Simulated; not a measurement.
# C3H7Ge (charge +1): what the fields show

The calculation's input:

```
crystal:
  periodic: [false, false, false]
  atoms:
    - {symbol: C, position_ang: [-0.129338, -2.322579, 0.332657]}
    - {symbol: C, position_ang: [-0.927864, 1.055639, -0.746743]}
    - {symbol: C, position_ang: [0.010969, 0.235726, -1.292939]}
    - {symbol: Ge, position_ang: [-1.320492, -0.810612, 0.778855]}
    - {symbol: H, position_ang: [-0.307649, -2.712184, -0.684810]}
    - {symbol: H, position_ang: [-0.359615, -3.118715, 1.060506]}
    - {symbol: H, position_ang: [0.940394, -2.064511, 0.416579]}
    - {symbol: H, position_ang: [-0.664067, 1.811027, 0.003644]}
    - {symbol: H, position_ang: [-1.940754, 1.125257, -1.162267]}
    - {symbol: H, position_ang: [-0.227571, -0.433931, -2.125422]}
    - {symbol: H, position_ang: [1.052533, 0.253130, -0.956298]}
basis:
  gaussian: {orbitals: def2-TZVPD}
hamiltonian: {xc: pbe0}
output: {forces: true, orbitals: {seedname: orbitals}}
total_charge: 1
```

Command:

```sh
dft run input.yaml --threads 2 --pin off --max-ram 4350MiB --events-out events.jsonl --progress --plain --runs-dir runs
```

Geometry: B3LYP-D3(BJ)/def2-SVP.

Computed with an electronic-structure code, isolated molecule in a Gaussian basis; Kohn-Sham density functional theory, functional PBE0.

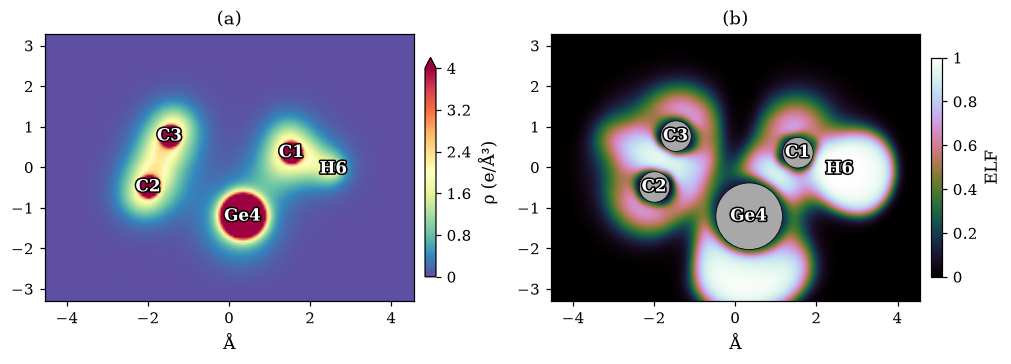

Figure 1. (a) electron density; (b) ELF on the plane of atoms Ge4, C1 and H6. Grey discs cover the atomic cores in the ELF map.

### What do the fields say about this system?

- The plane passes through C, Ge and H nuclei.
- C–C (1.36 Å): ρ is about 2.3 e/Å³ halfway; the ELF peaks at about 0.95 between the atoms; localised, covalent bonding.
- C–Ge (1.98 Å): ρ at the midpoint is about 0.86 e/Å³; the ELF peaks at about 0.90 in the valence shell of C, 0.7 Å from its nucleus, and is about 0.70 at the midpoint.
- C–H (1.10 Å): ρ is about 1.9 e/Å³ halfway; the ELF climbs to about 1 towards the hydrogen, as it does in any bond to H; a covalent bond by its length.

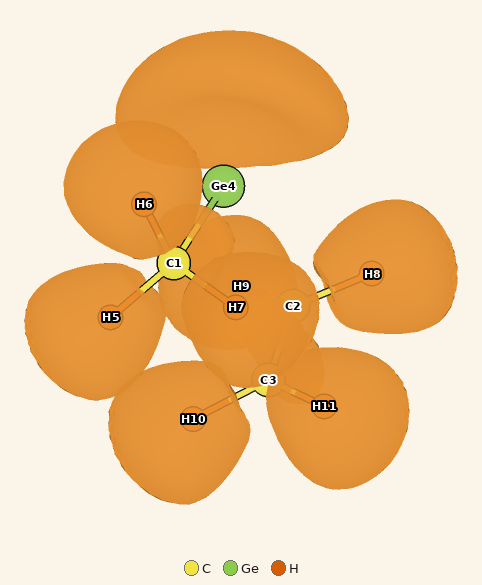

Figure 2. Isosurface of the ELF at 0.8 (orange), seen at an oblique angle. Only the valence region is drawn (cores and ρ < 0.01 e/Å³ removed).

### Identify the bonds, lone pairs and shells in this picture.

The surface consists of one region between bonded C–C atoms (shared pairs), seven regions around hydrogen nuclei, one lobe of the valence shell of C pointing towards Ge (polar bonds) and one lobe on Ge, pointing away from the bonds (lone pairs).

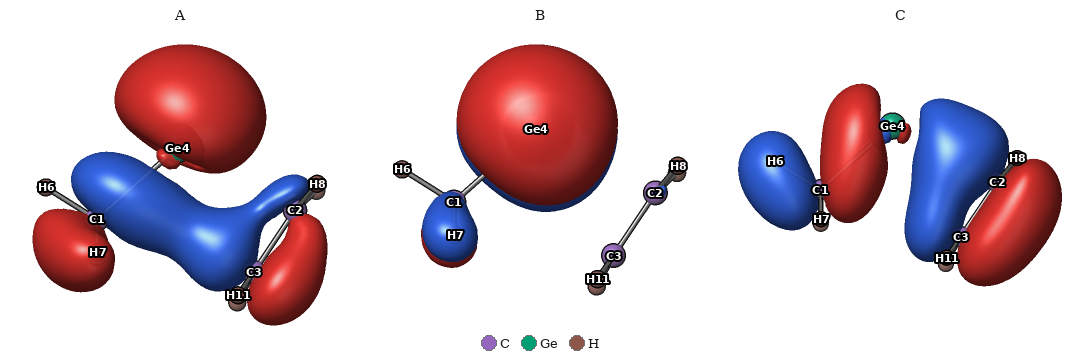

Figure 3. Three frontier orbitals at ±0.1 Å⁻³ᐟ² (blue and red are the two phases), in no order.

### Order the three orbitals by energy and name them.

C is the HOMO−1 (−14.17 eV). It lies mainly on C2 (about 30 %), C3 (about 20 %), Ge4 (about 20 %), C1 (about 15 %) and H6 (about 5 %). A is the HOMO (−12.50 eV). By Hirshfeld shares it lies mainly on Ge4 (about 55 %), C1 (about 20 %) and C3 (about 10 %). B is the LUMO (−8.05 eV). By Hirshfeld shares it lies mainly on Ge4 (about 85 %).

### What is the HOMO–LUMO gap?

4.45 eV between the orbital energies.

Time and hardware: the run behind this (11 atoms in its input) took 8.1 s (wall time) on 2 threads of Arm Neoverse V1. The host was shared, so the time is rough. The program was a development build.
